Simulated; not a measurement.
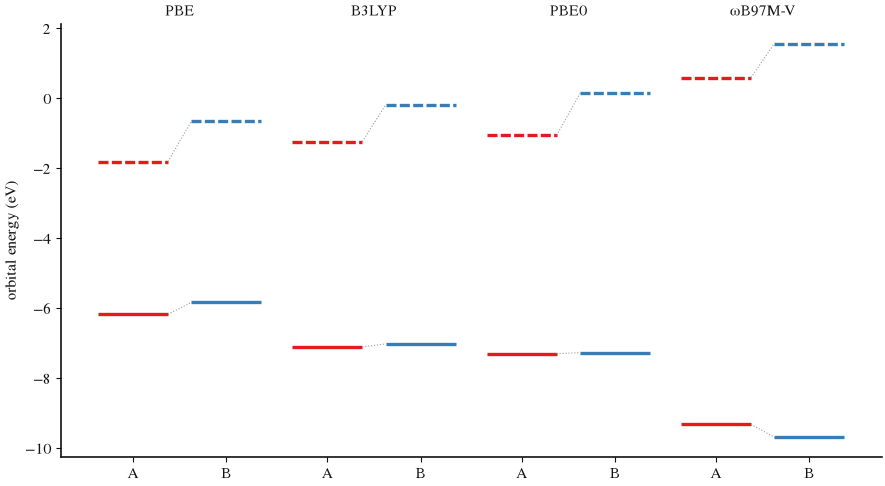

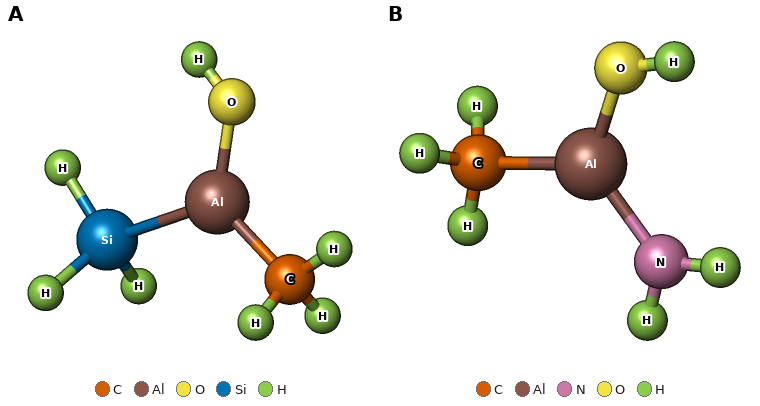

One change: A, CH₇AlOSi (SMILES [CH3][Al]([OH])[SiH3]), becomes B, CH₆AlNO (SMILES [CH3][Al]([NH2])[OH]). SiH₃ on Al is replaced by NH₂. HOMO (solid) and LUMO (dashed) computed in def2-TZVPP at PBE0-D4/def2-TZVP geometries, both minima by their frequencies, gas phase. Empty levels above zero depend strongly on the basis.

Question: What does the change do to HOMO and LUMO?

Answer: PBE: the HOMO rises by 0.34 eV, the LUMO rises by 1.15 eV, and the separation goes from 4.36 to 5.18 eV. B3LYP: the HOMO rises by 0.08 eV, the LUMO rises by 1.05 eV, and the separation goes from 5.87 to 6.83 eV. PBE0: the HOMO rises by 0.03 eV, the LUMO rises by 1.20 eV, and the separation goes from 6.24 to 7.41 eV. ωB97M-V: the HOMO falls by 0.36 eV, the LUMO rises by 0.96 eV, and the separation goes from 9.92 to 11.25 eV.

Question: Do the functionals agree on the effect?

Answer: Not on every direction; the HOMO shift lies between −0.36 and 0.34 eV and the LUMO shift between 0.96 and 1.20 eV, while the separations themselves differ by up to 6.1 eV between functionals.
